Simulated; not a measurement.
# Br on Au(110): change of the work function

Aim: the work function of Au(110) at several coverages of Br (longbridge site), and the dipole that each adsorbate carries.

Method: plane-wave DFT, PBE, built-in PAW, in the first sound run; inputs show where later runs differ.

### 1. Starting point

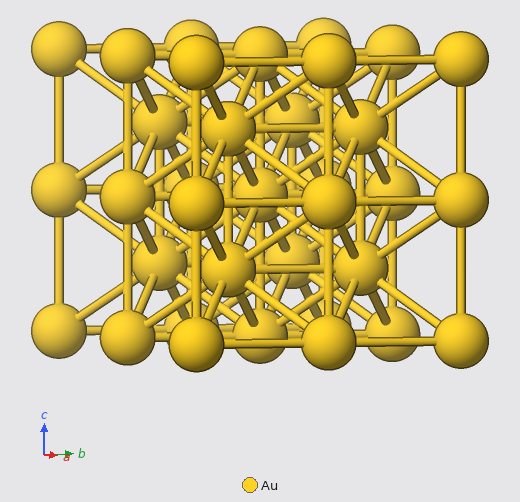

The starting structure, seen from the side, with the c axis up (gold yellow). 2×2×1 cells are drawn. Some periodic images of atoms are drawn too.

The cell holds 5 atoms: 5 Au. Its edges and angles: a = 4.080 Å, b = 2.885 Å, c = 23.770 Å, α = 90.0°, β = 90.0°, γ = 90.0°. Vacuum lies along c.

### 2. The clean slab

The bare slab comes first, as the zero from which every change is counted. The two lowest layers are held at bulk places and the upper ones relax. The dipole correction removes the false field that a one-sided slab makes across the periodic vacuum, so each face gets a flat vacuum level of its own.

File input.yaml:

```yaml
crystal:
  lattice:
    - [4.08, 0.0, 0.0]
    - [0.0, 2.8849956672, 0.0]
    - [0.0, 0.0, 23.7699913345]
  atoms:
    - { symbol: Au, position: [0.0, 0.0, 0.3786286614] }
    - { symbol: Au, position: [0.5, 0.5, 0.4393143307] }
    - { symbol: Au, position: [0.0, 0.0, 0.5] }
    - { symbol: Au, position: [0.5, 0.5, 0.5606856693] }
    - { symbol: Au, position: [0.0, 0.0, 0.6213713386] }
kpoints:
  mp_grid: { grid: [7, 10, 1] }
hamiltonian:
  xc: pbe
scf:
  occupations: { method: fermi_dirac, width: 0.1 }
  convergence: { dr2_threshold: 1.0e-08 }
efield:
  axis: 3
  dipole_correction: true
  ramp_position: 0.97
  ramp_width: 0.06
relax:
  f_tol: 0.02
  max_steps: 60
  constraints: [{ sites: [0, 1] }]
output:
  write_potential: true
  write_density: true
  volumetric_format: npy
```

Command:

```console
> dft run input.yaml --threads 4 --pin off --max-ram 12288MiB --backend cpu --events-out ev --progress --plain --runs-dir out
```

Numbers of over 12 decimals in the logs are rounded to 6 here.

The program printed:

```text
Engine: dft, aarch64-unknown-linux-gnu
Pseudopotentials: kind: paw
Pseudopotential: Au, paw, valence charge 19, recommended cutoff 420 eV (normal), Au.paw
Functional definition: PBE
  parameter kappa = 0.804
  parameter beta = 0.066725
  exchange = pbe_x(kappa = kappa, mu = beta*pi^2/3)
  correlation = pbe_c(beta = beta)
Crystal: 5 atoms, lattice volume = 279.791 Å³
Basis set: ecut = 420 eV, 5463 PW (Γ), exchange–correlation on 60×40×320 points (8 copies of the dense FFT grid, shifted against one another)
Bands: 57, of which v1, the nominal top of the filled ones, is band 48 counted from 1 (47 counted from 0)
Symmetry: 4 space group operations
k-points: 24 of 70
Non-local potential: Au, projectors of the file, l = 0: 3, l = 1: 2, l = 2: 2, l = 3: 1
PAW form: soft (Blöchl's): semilocal exchange-correlation on the pseudo side does not see the compensation charge
PAW one-centre angular grid: Au, 590 points (default); XC on 64 Gauss nodes
Initial density: superposition of atomic densities (neutral atoms: chi_scale 0, normalization atom), corrected by the library's trained network
Initial wavefunctions: pseudopotential atomic-orbital guess
Functional: x = pbe(κ = 0.804, μ = 0.219515), c = pbe(β = 0.066725)
SCF iter   1: F=—  HF=-65745.242347 eV  |F-HF|=—  |Δ(HF+E_count)|=         —  Δρ=2.20e-3  dr2=1.01e-1  ethr=1.77e-3  p=0.000 e·Å  D=4.73e-14 V/Å  ΔV_dip=-0.00 eV  dr2_dipole=4.62e-8  V_vac-E_F(+/−)=4.69/4.69 eV  ⟨swp⟩=8.5  Hψ=5885  notcnv=0  defer=17
efield: sawtooth ramp at fractional position 0.9700 (set: `efield.ramp_position`, or a place that a band, a saddle search or an elastic batch's reference lends), width 0.0600; the density the first Hamiltonian is built on has a dipole p = 0.000 e·Å; the dipole correction subtracts the counter field D = 4.73e-14 V/Å, which shifts the + side's vacuum level by -0.00 eV against the − side's; the planar-averaged density in the ramp window peaks in size at 5.0e-6 e/Å³
preconditioner: auto → LDOS  [metal: Δε(μ)=0.060 eV  Ē_g=8.421 eV  σ=0.100 eV  W_gap=0.15  n_scr=52 (ndim 8)  ℏωp=16.5 eV  f_vac=0.631  D(μ)=1.71/eV (n_scr^D=6)  β→1.0]
SCF iter   2: F=—  HF=-65745.252302 eV  |F-HF|=—  |Δ(HF+E_count)|=   9.96e-3  Δρ=2.29e-3  dr2=4.74e-2  ethr=1.06e-4  p=-0.000 e·Å  D=-2.97e-5 V/Å  ΔV_dip=0.00 eV  dr2_dipole=9.20e-8  V_vac-E_F(+/−)=5.08/5.08 eV  ⟨swp⟩=2.6  Hψ=2728  notcnv=0  defer=55
SCF iter   3: F=—  HF=-65745.243536 eV  |F-HF|=—  |Δ(HF+E_count)|=   8.77e-3  Δρ=3.53e-4  dr2=2.35e-4  ethr=4.99e-5  p=-0.000 e·Å  D=-1.08e-5 V/Å  ΔV_dip=0.00 eV  dr2_dipole=1.53e-8  V_vac-E_F(+/−)=5.00/5.00 eV  ⟨swp⟩=2.0  Hψ=2070  notcnv=0  defer=55
SCF iter   4: F=—  HF=-65745.243530 eV  |F-HF|=—  |Δ(HF+E_count)|=   5.59e-6  Δρ=1.24e-4  dr2=4.41e-5  ethr=2.47e-7  p=-0.000 e·Å  D=-2.84e-6 V/Å  ΔV_dip=0.00 eV  dr2_dipole=1.33e-9  V_vac-E_F(+/−)=5.01/5.01 eV  ⟨swp⟩=3.5  Hψ=2949  notcnv=0  defer=55
SCF iter   5: F=—  HF=-65745.243545 eV  |F-HF|=—  |Δ(HF+E_count)|=   1.44e-5  Δρ=3.32e-5  dr2=3.75e-6  ethr=4.64e-8  p=-0.000 e·Å  D=-2.44e-7 V/Å  ΔV_dip=0.00 eV  dr2_dipole=5.65e-11  V_vac-E_F(+/−)=5.01/5.01 eV  ⟨swp⟩=2.0  Hψ=1975  notcnv=0  defer=55
SCF iter   6: F=—  HF=-65745.243573 eV  |F-HF|=—  |Δ(HF+E_count)|=   2.80e-5  Δρ=9.32e-6  dr2=2.35e-7  ethr=3.95e-9  p=-0.000 e·Å  D=-7.64e-8 V/Å  ΔV_dip=0.00 eV  dr2_dipole=8.48e-12  V_vac-E_F(+/−)=5.01/5.01 eV  ⟨swp⟩=2.3  Hψ=2263  notcnv=0  defer=54
SCF iter   7: F=—  HF=-65745.243573 eV  |F-HF|=—  |Δ(HF+E_count)|=   3.52e-7  Δρ=3.52e-6  dr2=6.05e-8  ethr=2.47e-10  p=-0.000 e·Å  D=-2.02e-9 V/Å  ΔV_dip=0.00 eV  dr2_dipole=1.40e-13  V_vac-E_F(+/−)=5.01/5.01 eV  ⟨swp⟩=3.1  Hψ=2646  notcnv=0  defer=54
SCF iter   8: F=-65745.243573 eV  HF=-65745.243573 eV  |F-HF|=2.29e-8  |Δ(HF+E_count)|=   8.99e-9  Δρ=8.33e-7  dr2=1.68e-9  ethr=1.05e-11  p=-0.000 e·Å  D=-5.68e-9 V/Å  ΔV_dip=0.00 eV  dr2_dipole=3.27e-14  V_vac-E_F(+/−)=5.01/5.01 eV  ⟨swp⟩=8.2  Hψ=9797  notcnv=0
SCF 1 converged in 8 iterations: F = -65745.243573 eV  dr2 = 1.68e-9
  greatest PAW one-centre occupation: 1.000 electrons in one spin orbital (limit 2), on the Au atom at site 1 (counted from 0), in its partial waves of l = 0
relax step   1: F+E_penalty+E_count = -65745.24357306 eV  Δ(F+E_penalty+E_count) = +0.000e0 eV  max|allowed force component| = 7.127e-1 eV/Å  Δτ_max = 0.0000 Å  (8 SCF iters, accepted)
Initial density: handed on by an earlier stage of this run
Initial wavefunctions: those handed on with the density
iter 1 solved again at ethr=7.04e-5 eV; its pass at ethr=3.10e-3 eV (dr2=6.69e-2 eV) is discarded
SCF iter   1: F=—  HF=-65745.333863 eV  |F-HF|=—  |Δ(HF+E_count)|=         —  Δρ=4.79e-3  dr2=6.70e-2  ethr=7.04e-5  p=0.000 e·Å  D=1.40e-6 V/Å  ΔV_dip=-0.00 eV  dr2_dipole=3.83e-3  V_vac-E_F(+/−)=5.04/5.04 eV  ⟨swp⟩=1.9  Hψ=5565  notcnv=0  defer=54
efield: sawtooth ramp at fractional position 0.9700 (set: `efield.ramp_position`, or a place that a band, a saddle search or an elastic batch's reference lends), width 0.0600; the density the first Hamiltonian is built on has a dipole p = 0.000 e·Å; the dipole correction subtracts the counter field D = 1.40e-6 V/Å, which shifts the + side's vacuum level by -0.00 eV against the − side's; the planar-averaged density in the ramp window peaks in size at 3.7e-6 e/Å³
preconditioner: auto → LDOS  [metal: Δε(μ)=0.143 eV  Ē_g=8.448 eV  σ=0.100 eV  W_gap=0.31  n_scr=52 (ndim 8)  ℏωp=16.5 eV  f_vac=0.627  D(μ)=1.65/eV (n_scr^D=6)  β→1.0]
SCF iter   2: F=—  HF=-65745.336024 eV  |F-HF|=—  |Δ(HF+E_count)|=   2.16e-3  Δρ=3.09e-3  dr2=7.97e-2  ethr=7.04e-5  p=0.006 e·Å  D=4.05e-3 V/Å  ΔV_dip=-0.10 eV  dr2_dipole=9.17e-3  V_vac-E_F(+/−)=4.90/5.00 eV  ⟨swp⟩=2.1  Hψ=2467  notcnv=0  defer=54
SCF iter   3: F=—  HF=-65745.319582 eV  |F-HF|=—  |Δ(HF+E_count)|=   1.64e-2  Δρ=6.29e-4  dr2=1.22e-3  ethr=7.04e-5  p=0.000 e·Å  D=1.75e-5 V/Å  ΔV_dip=-0.00 eV  dr2_dipole=4.68e-5  V_vac-E_F(+/−)=5.01/5.01 eV  ⟨swp⟩=2.1  Hψ=2129  notcnv=0  defer=54
SCF iter   4: F=—  HF=-65745.319395 eV  |F-HF|=—  |Δ(HF+E_count)|=   1.87e-4  Δρ=2.40e-4  dr2=2.26e-4  ethr=1.28e-6  p=0.000 e·Å  D=2.10e-4 V/Å  ΔV_dip=-0.00 eV  dr2_dipole=5.38e-6  V_vac-E_F(+/−)=4.99/5.00 eV  ⟨swp⟩=3.0  Hψ=2765  notcnv=0  defer=54
SCF iter   5: F=—  HF=-65745.319344 eV  |F-HF|=—  |Δ(HF+E_count)|=   5.11e-5  Δρ=7.34e-5  dr2=2.07e-5  ethr=2.38e-7  p=0.000 e·Å  D=6.97e-5 V/Å  ΔV_dip=-0.00 eV  dr2_dipole=1.16e-6  V_vac-E_F(+/−)=5.00/5.00 eV  ⟨swp⟩=2.0  Hψ=1946  notcnv=0  defer=54
[...]
SCF iter   2: F=—  HF=-65745.326582 eV  |F-HF|=—  |Δ(HF+E_count)|=   7.06e-4  Δρ=1.27e-3  dr2=1.19e-2  ethr=9.07e-6  p=0.005 e·Å  D=3.01e-3 V/Å  ΔV_dip=-0.07 eV  dr2_dipole=2.15e-3  V_vac-E_F(+/−)=4.94/5.01 eV  ⟨swp⟩=2.2  Hψ=2654  notcnv=0  defer=57
SCF iter   3: F=—  HF=-65745.324175 eV  |F-HF|=—  |Δ(HF+E_count)|=   2.41e-3  Δρ=2.21e-4  dr2=2.03e-4  ethr=9.07e-6  p=0.001 e·Å  D=5.97e-4 V/Å  ΔV_dip=-0.01 eV  dr2_dipole=3.32e-5  V_vac-E_F(+/−)=4.99/5.01 eV  ⟨swp⟩=2.0  Hψ=2128  notcnv=0  defer=57
SCF iter   4: F=—  HF=-65745.324152 eV  |F-HF|=—  |Δ(HF+E_count)|=   2.26e-5  Δρ=9.30e-5  dr2=4.28e-5  ethr=2.13e-7  p=0.001 e·Å  D=5.29e-4 V/Å  ΔV_dip=-0.01 eV  dr2_dipole=4.82e-6  V_vac-E_F(+/−)=4.99/5.00 eV  ⟨swp⟩=3.4  Hψ=2750  notcnv=0  defer=57
SCF iter   5: F=—  HF=-65745.324168 eV  |F-HF|=—  |Δ(HF+E_count)|=   1.57e-5  Δρ=3.19e-5  dr2=4.61e-6  ethr=4.50e-8  p=0.001 e·Å  D=4.33e-4 V/Å  ΔV_dip=-0.01 eV  dr2_dipole=7.37e-7  V_vac-E_F(+/−)=4.99/5.00 eV  ⟨swp⟩=2.0  Hψ=1904  notcnv=0  defer=57
SCF iter   6: F=—  HF=-65745.324202 eV  |F-HF|=—  |Δ(HF+E_count)|=   3.40e-5  Δρ=5.25e-6  dr2=1.64e-7  ethr=4.85e-9  p=0.001 e·Å  D=3.77e-4 V/Å  ΔV_dip=-0.01 eV  dr2_dipole=6.42e-9  V_vac-E_F(+/−)=5.00/5.00 eV  ⟨swp⟩=2.0  Hψ=2051  notcnv=0  defer=57
SCF iter   7: F=-65745.324202 eV  HF=-65745.324202 eV  |F-HF|=5.03e-8  |Δ(HF+E_count)|=   7.01e-8  Δρ=1.71e-6  dr2=8.09e-9  ethr=1.05e-11  p=0.001 e·Å  D=3.77e-4 V/Å  ΔV_dip=-0.01 eV  dr2_dipole=5.46e-10  V_vac-E_F(+/−)=5.00/5.00 eV  ⟨swp⟩=8.8  Hψ=10527  notcnv=0
SCF 3 converged in 7 iterations: F = -65745.324202 eV  dr2 = 8.09e-9
relax step   3: F+E_penalty+E_count = -65745.32420190 eV  Δ(F+E_penalty+E_count) = -4.853e-3 eV  max|allowed force component| = 2.953e-2 eV/Å  Δτ_max = 0.0500 Å  (7 SCF iters, accepted)
SCF iter   1: F=—  HF=-65745.324587 eV  |F-HF|=—  |Δ(HF+E_count)|=         —  Δρ=4.03e-4  dr2=5.17e-4  ethr=5.89e-6  p=0.001 e·Å  D=3.77e-4 V/Å  ΔV_dip=-0.01 eV  dr2_dipole=5.29e-5  V_vac-E_F(+/−)=5.00/5.01 eV  ⟨swp⟩=3.2  Hψ=3168  notcnv=0  defer=57
efield: sawtooth ramp at fractional position 0.9700 (set: `efield.ramp_position`, or a place that a band, a saddle search or an elastic batch's reference lends), width 0.0600; the density the first Hamiltonian is built on has a dipole p = 0.001 e·Å; the dipole correction subtracts the counter field D = 3.77e-4 V/Å, which shifts the + side's vacuum level by -0.01 eV against the − side's; the planar-averaged density in the ramp window peaks in size at 7.7e-6 e/Å³
preconditioner: auto → LDOS  [metal: Δε(μ)=0.211 eV  Ē_g=8.392 eV  σ=0.100 eV  W_gap=0.43  n_scr=52 (ndim 8)  ℏωp=16.5 eV  f_vac=0.624  D(μ)=1.63/eV (n_scr^D=6)  β→1.0]
SCF iter   2: F=—  HF=-65745.324624 eV  |F-HF|=—  |Δ(HF+E_count)|=   3.71e-5  Δρ=3.30e-4  dr2=7.19e-4  ethr=5.44e-7  p=0.002 e·Å  D=1.19e-3 V/Å  ΔV_dip=-0.03 eV  dr2_dipole=1.16e-4  V_vac-E_F(+/−)=4.98/5.01 eV  ⟨swp⟩=2.6  Hψ=2923  notcnv=0  defer=57
SCF iter   3: F=—  HF=-65745.324473 eV  |F-HF|=—  |Δ(HF+E_count)|=   1.52e-4  Δρ=6.71e-5  dr2=1.87e-5  ethr=5.44e-7  p=0.001 e·Å  D=4.76e-4 V/Å  ΔV_dip=-0.01 eV  dr2_dipole=7.72e-7  V_vac-E_F(+/−)=5.00/5.01 eV  ⟨swp⟩=2.0  Hψ=2190  notcnv=0  defer=57
SCF iter   4: F=—  HF=-65745.324481 eV  |F-HF|=—  |Δ(HF+E_count)|=   8.66e-6  Δρ=2.63e-5  dr2=2.72e-6  ethr=1.97e-8  p=0.001 e·Å  D=5.27e-4 V/Å  ΔV_dip=-0.01 eV  dr2_dipole=3.66e-8  V_vac-E_F(+/−)=4.99/5.01 eV  ⟨swp⟩=2.8  Hψ=2529  notcnv=0  defer=57
SCF iter   5: F=—  HF=-65745.324502 eV  |F-HF|=—  |Δ(HF+E_count)|=   2.06e-5  Δρ=6.76e-6  dr2=1.63e-7  ethr=2.86e-9  p=0.001 e·Å  D=5.12e-4 V/Å  ΔV_dip=-0.01 eV  dr2_dipole=1.26e-8  V_vac-E_F(+/−)=4.99/5.01 eV  ⟨swp⟩=2.1  Hψ=1977  notcnv=0  defer=57
SCF iter   6: F=—  HF=-65745.324502 eV  |F-HF|=—  |Δ(HF+E_count)|=   7.76e-9  Δρ=1.32e-6  dr2=1.02e-8  ethr=1.71e-10  p=0.001 e·Å  D=5.03e-4 V/Å  ΔV_dip=-0.01 eV  dr2_dipole=8.11e-10  V_vac-E_F(+/−)=4.99/5.01 eV  ⟨swp⟩=2.0  Hψ=2319  notcnv=0  defer=57
SCF iter   7: F=-65745.324502 eV  HF=-65745.324502 eV  |F-HF|=4.28e-9  |Δ(HF+E_count)|=   6.81e-9  Δρ=3.68e-7  dr2=3.89e-10  ethr=1.05e-11  p=0.001 e·Å  D=5.03e-4 V/Å  ΔV_dip=-0.01 eV  dr2_dipole=5.80e-14  V_vac-E_F(+/−)=4.99/5.01 eV  ⟨swp⟩=9.8  Hψ=9065  notcnv=0
SCF 4 converged in 7 iterations: F = -65745.324502 eV  dr2 = 3.89e-10
relax step   4: F+E_penalty+E_count = -65745.32450200 eV  Δ(F+E_penalty+E_count) = -3.001e-4 eV  max|allowed force component| = 2.393e-3 eV/Å  Δτ_max = 0.0142 Å  (7 SCF iters, accepted)
NSCF: frozen V_eff on 24 k-points
the band table was solved once a step of the walk had ended and its energy, with any forces and stress, was formed, with the checks that follow a solve (7534 applications of the Hamiltonian). They found nothing against the state; the energy, forces and stress were not computed again (output.eigenvalues in the input reference)
WARN: The output density's exchange-correlation potential varies sharply where the density is thin. Do not read a vacuum level from v_tot or v_xc, or from such a field of the output density. On a cell that repeats whose density bears no net charge and no dipole along the vacuum's axis use v_es (v_loc + v_h of the components); under efield.dipole_correction with no amplitude use v_es + v_field, which holds any externa [...]
SCF converged after 7 iterations
Free energy (F): -65745.324502 eV
Harris-Foulkes:  -65745.324502 eV  (|F-HF|=4.28e-9)
Internal energy: -65745.271840 eV  (E = F + TS)
E sigma→0 (E₀):  -65745.298171 eV
Entropy (-TS):   -0.052662 eV (-10.532 meV/atom)
Fermi energy:    2.730034 eV
Dipole field:    D = 0.000503 V/Å  (p = 0.000777 e·Å, saw-weighted, corrected)
Work function:   Φ+ = 4.9946 eV   Φ− = 5.0066 eV
Levels:          The Fermi level and band energies are counted from a zero that moves with the ramp; work functions are not
--- Per-component energies (eV) ---
  E_band       = -2684.778231
  E_kinetic    = 3020.743951
  E_local      = -138905.064595  (includes V_loc(G=0)·N_el)
  E_nonlocal   = 372.630086
  E_hartree    = 68003.824534
  E_xc         = -1135.975125
  E_vxc        = -1370.313983  (∫ρ·V_xc dr)
  E_paw        = -48534.927066  (= ΣΔE_a)
  E_vpaw       = -1810.424327  (= ΣTr[D̂ρ^β])
  E_aug_tail   = 0.007224  (compensation charges beyond the density's cutoff)
  E_efield     = 0.000000  (sawtooth field / dipole correction)
  E_vefield    = -0.004789  (∫n·V_field dr)
  E_ewald      = 51433.489151
  E_smearing   = -0.052662  (= −TS)
  E_closure    = 0.000000  (closes the sum)
  Σ components = -65745.324502   (vs F -65745.324502, Δ=0.00e0)
--- Forces (eV/Å), atoms counted from 1 ---
  atom   1  Au    -0.00000000     0.00000000     0.18655856
  atom   2  Au    -0.00000000    -0.00000000    -0.18787524
  atom   3  Au     0.00000000     0.00000000     0.00194427
  atom   4  Au     0.00000000     0.00000000    -0.00239306
  atom   5  Au     0.00000000    -0.00000000     0.00175297
  max |Σ_I F_I| component: 1.25e-5 eV/Å
--- Band table (eV; the first three rows and the last of 24) ---
  k-point 0: bands = [... 44 lower, 0.8018, 0.9628, 1.2044, 1.2939, 3.1271, 5.4980, 5.8614, 7.4091, ... 5 higher]
  k-point 1: bands = [... 44 lower, 0.7056, 0.9612, 1.1396, 1.3978, 3.3806, 6.0827, 6.0838, 7.6054, ... 5 higher]
  k-point 2: bands = [... 44 lower, 0.6437, 0.8886, 1.2110, 1.7069, 4.0386, 6.6441, 7.4765, 8.0798, ... 5 higher]
  k-point 23: bands = [... 44 lower, 1.1267, 3.3414, 3.5457, 5.5369, 5.6203, 6.2326, 6.3159, 6.6006, ... 5 higher]
--- Relaxed structure (4 steps of the walk, 4 accepted, 0 SCFs on fresh bases) ---
  F+E_penalty+E_count = -65745.32450200 eV   max|allowed force component| = 2.393e-3 eV/Å
  atoms:
    - { symbol: Au, position: [0.0, 0.0, 0.3786286614] }
    - { symbol: Au, position: [0.5, 0.500000, 0.439314] }
    - { symbol: Au, position: [0, 0, 0.504071] }
    - { symbol: Au, position: [0.5, 0.500000, 0.570835] }
    - { symbol: Au, position: [0, 0, 0.628253] }
```

Elapsed: 35 s, on 4 threads of Arm Neoverse V1, shared host; peak memory 0.74 GiB; 2.2 min of CPU time.

Step by step:

```csv
step,energy less that of the first step (eV),largest force component (eV/Å)
1,0.0000,0.7127
2,-0.0758,0.0951
3,-0.0806,0.0295
4,-0.0809,0.0024
```

The run keeps the 4 symmetry operations that it works with, so distortions that break them were not tested.

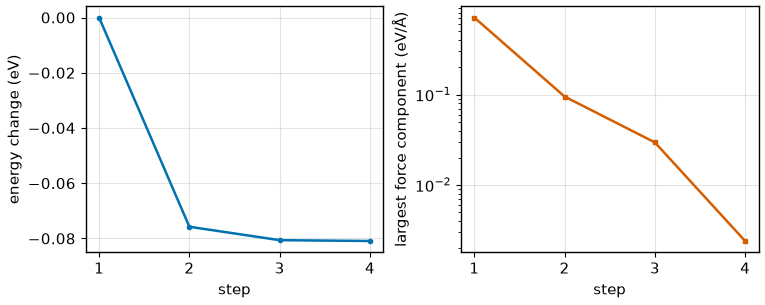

Energy and largest force along the relaxation.

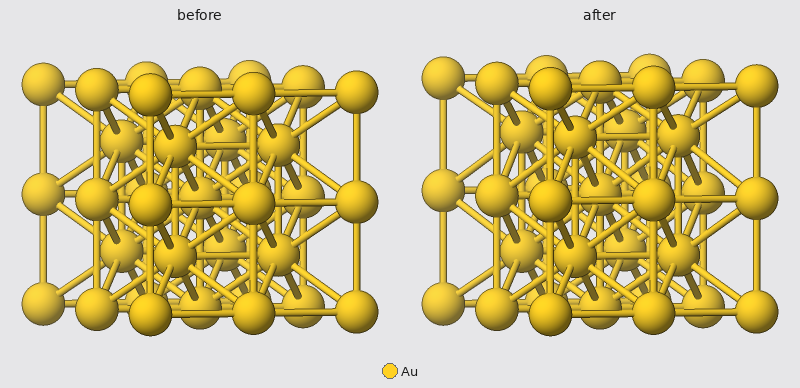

The structure before and after the relaxation, drawn at the same scale.

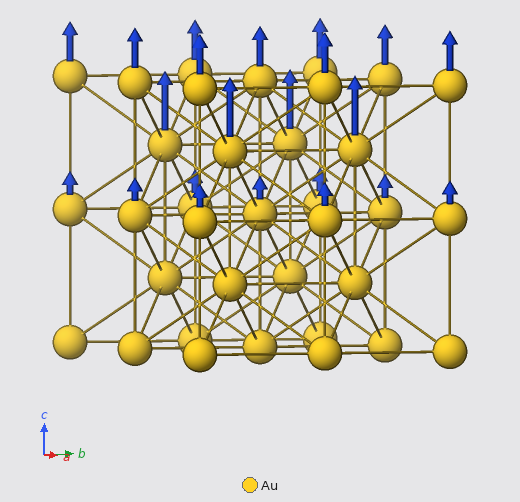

Displacements in the relaxation, exaggerated; the longest in the cell stands for 0.24 Å. 2×2×1 cells are drawn. Some periodic images of atoms are drawn too.

The atoms that moved most (Å):

```csv
atom,dx,dy,dz,length
Au4,0.000,0.000,0.241,0.241
Au5,0.000,0.000,0.164,0.164
Au3,0.000,0.000,0.097,0.097
```

The relaxed structure:

```xyz
5
Lattice="4.0800 0.0000 0.0000 0.0000 2.8850 0.0000 0.0000 0.0000 23.7700" Properties=species:S:1:pos:R:3
Au    0.0000    0.0000    9.0000
Au    2.0400    1.4425   10.4425
Au    0.0000    0.0000   11.9818
Au    2.0400    1.4425   13.5687
Au    0.0000    0.0000   14.9336
```

Numbers from this step:

- energy at zero smearing: -65745.2982 eV
- work function, upper face: 4.995 eV
- dipole along the normal: 7.77e-4 e·Å

Running mean over 1.442 Å of the planar mean; the ramp of the sawtooth is left out. Electron's electrostatic potential energy less the Fermi level against z:

```csv
z (Å),electron's electrostatic potential energy less the Fermi level (eV)
4,5.01
6,4.99
8,0.740
10,-8.25
12,-7.77
14,-8.87
16,1.25
18,4.98
20,4.99
```

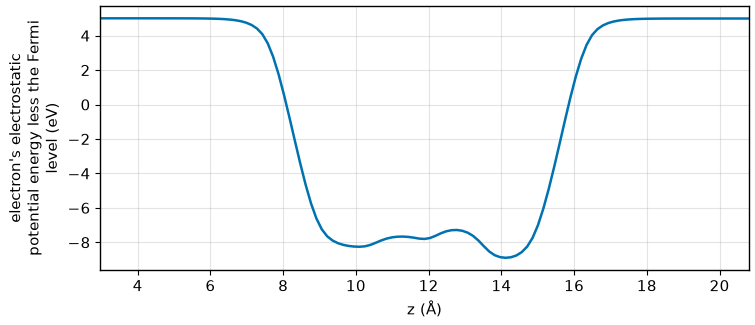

Electron's electrostatic potential energy less the Fermi level, plotted against z.

The relaxation took 4 steps and lowered the energy by 0.081 eV; the largest force on the free atoms ends at 0.0024 eV/Å.

The work function of the upper face is 4.99 eV.

[end of part 1 of 5]

[Logs are printed without paths, hosts, clocks, repeated set-up lines and the standing remarks that a program may print on its own settings, such as how far it seeks lower states.]

[Hosts, paths, dates, database ids (printed as entryN), source tags and the programs' standing remarks are cut or masked in the printed files.]

[Maps of the electrostatic potential energy from the program leave out the sawtooth potential of an applied field or a dipole correction, so their vacuum need not be flat; planar profiles and work functions include it.]
